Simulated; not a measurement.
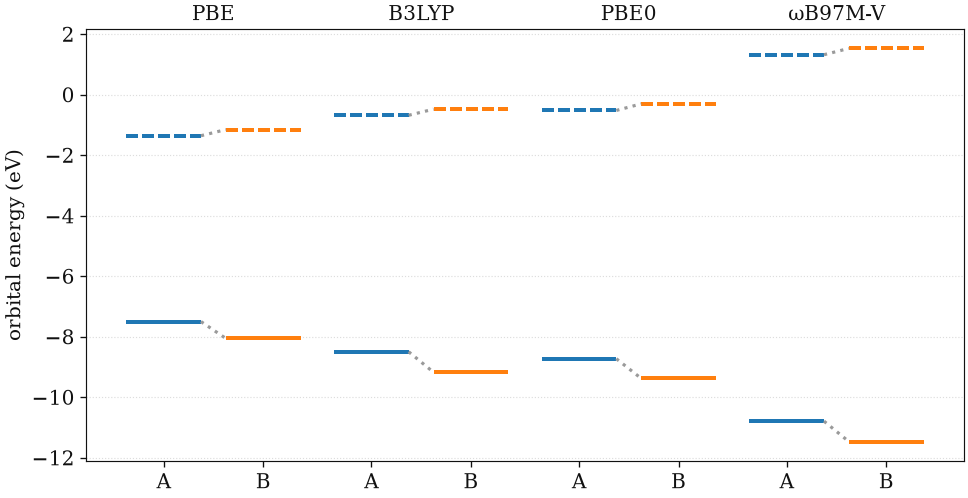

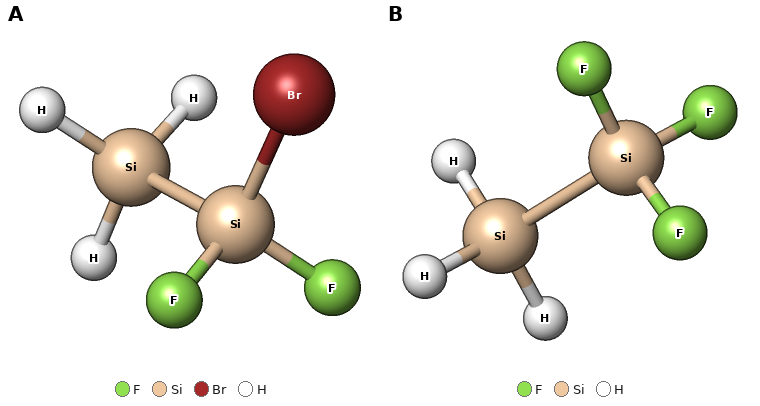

One change: A, Si₂H₃BrF₂ (SMILES F[Si](F)([SiH3])Br), becomes B, Si₂H₃F₃ (SMILES F[Si](F)(F)[SiH3]). Br on Si is replaced by F. HOMO (solid) and LUMO (dashed) computed in def2-TZVPP at PBE0-D4/def2-TZVP geometries, both minima by their frequencies, gas phase. Empty levels above zero depend strongly on the basis.

Q: What does the change do to HOMO and LUMO?

A: PBE: the HOMO falls by 0.56 eV, the LUMO rises by 0.20 eV, and the separation goes from 6.14 to 6.90 eV. B3LYP: the HOMO falls by 0.68 eV, the LUMO rises by 0.20 eV, and the separation goes from 7.82 to 8.70 eV. PBE0: the HOMO falls by 0.65 eV, the LUMO rises by 0.22 eV, and the separation goes from 8.21 to 9.08 eV. ωB97M-V: the HOMO falls by 0.68 eV, the LUMO rises by 0.21 eV, and the separation goes from 12.11 to 13.00 eV.

Q: Do the functionals agree on the effect?

A: They agree on the direction for both levels; the HOMO shift lies between −0.68 and −0.56 eV and the LUMO shift between 0.20 and 0.22 eV, while the separations themselves differ by up to 6.1 eV between functionals.
